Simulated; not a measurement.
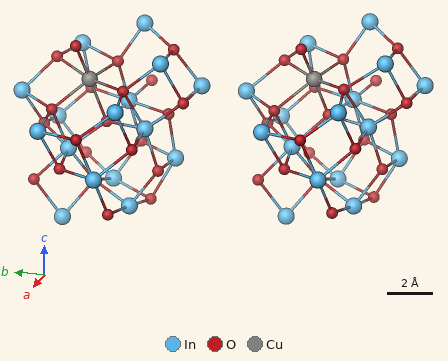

Two geometries of a defect cell of composition In$_{30}$O$_{48}$Cu (cell charge −1), drawn at one scale. One is the start of a relaxation, the other its converged end. Style: ball-and-stick. Shown: the atoms within 5.0 Å of the atom that moves most (axes of the cell of the calculation (origin shifted)), from a free direction.

Theory: DFT, PBEsol, PAW, plane waves. Settings: plane-wave cutoff 420 eV; k-point mesh 1 × 1 × 1; mesh shifted by (0.25, 0.25, 0.25); collinear spin; atoms relaxed in a fixed cell; force threshold 0.03 eV/Å; at most 80 steps.

### Which of the two is the end point?

The right one is the relaxed one. The atoms of the start lie slightly off their symmetric places, so part of the fall in energy undoes that. Over 9 geometry steps the energy falls by 1.842 eV per cell of the calculation. The largest force component goes from 1.5 to 0.017 eV/Å. The atom that moves furthest is an O atom (0.32 Å along [−1 1 2]). Largest moves by element: O 0.32 Å, In 0.08 Å, Cu 0.08 Å. The cell stays as it was. Near-neighbour distances that change, for instance: Cu–O 2.282 → 1.994 Å, Cu–O 2.134 → 1.893 Å, Cu–O 2.204 → 2.002 Å, Cu–O 2.086 → 1.891 Å. Among the angles between lasting bonds that change: In–O–Cu 97.2° → 107.3°, O–In–O 79.0° → 69.5°, O–In–O 98.9° → 106.2°. The run may lie on a higher electronic state than the lowest, so the end point isn't shown to be the ground-state structure. Cost: 40 s on 1 × NVIDIA GB300 Max-Q with 8 threads of Arm Neoverse-V2, peak memory 2.7 GiB.

Limits of the set-up: the cell is charged, on a uniform background, and energies carry no finite-size correction.
